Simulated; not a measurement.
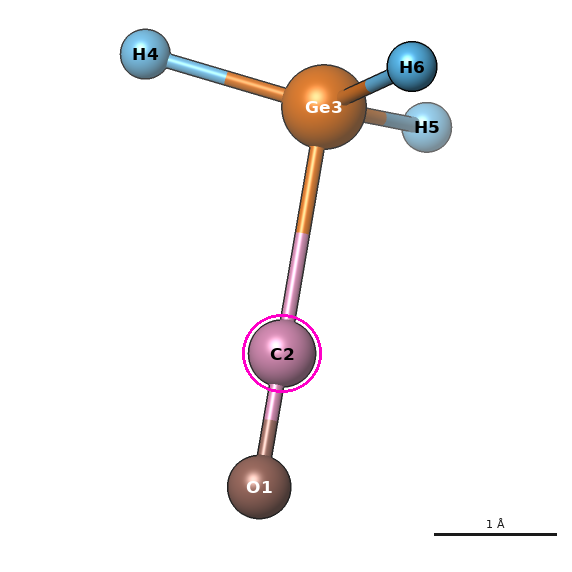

Orthographic view. Distant atoms are faded towards the background colour. Charge +1, singlet. Computed geometry: PBE-D4/def2-SVP optimisation. No frequency run is at hand to confirm it as a minimum.

> Name the neighbours of the circled atom.

The circled atom is C2; it is bonded to O1, Ge3.

> Which atom is nearest the viewer?

H6, 1.2 Å in front of the mean position.

> Which atom is farthest from the viewer?

H5, 1.4 Å behind the mean position.

Timing: the calculation behind this (6 atoms in its input) needed 8.5 s on 2 threads of AMD EPYC 9R14. The host was shared with other jobs. The program was a development build.
